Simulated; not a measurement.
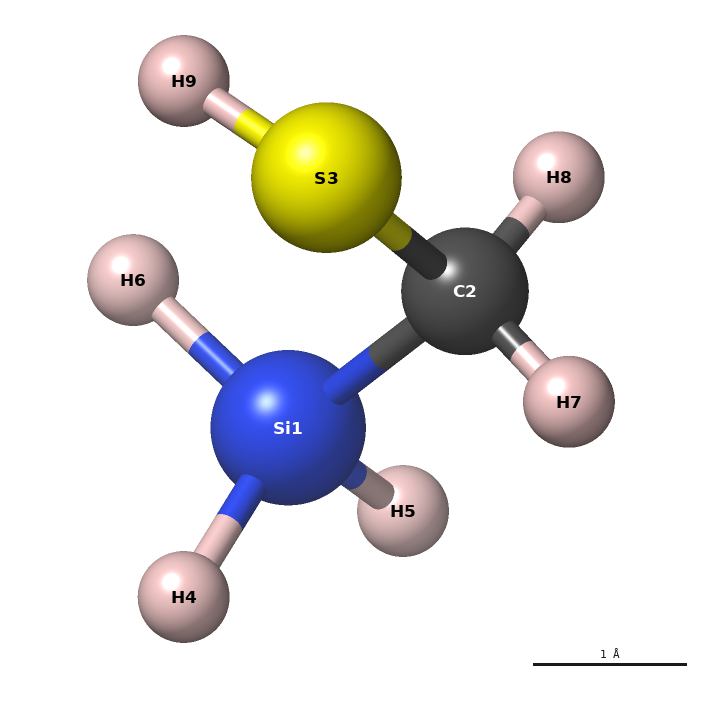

Atoms carry their numbers in the input. The geometry was computed by an optimisation with PBE0-D4/def2-TZVP. No frequency run is at hand to confirm it as a minimum.

Question: What is the geometry at S3?

Answer: S3 has 2 neighbours (C2 at 1.81, H9 at 1.34 Å); the arrangement is bent.

Question: What is the geometry at Si1?

Answer: Si1 has 4 neighbours (C2 at 1.88, H4 at 1.48, H5 at 1.49, H6 at 1.49 Å); the arrangement is tetrahedral.

Question: How are the neighbours of atom 2 arranged?

Answer: C2 has 4 neighbours (Si1 at 1.88, S3 at 1.81, H7 at 1.09, H8 at 1.09 Å); the arrangement is tetrahedral.

The PBE0-D4/def2-TZVP relaxation behind this (9 atoms in its input) took 24 s of wall time on 2 threads of Arm Neoverse V1. The host was shared with other jobs. The program was a development build.
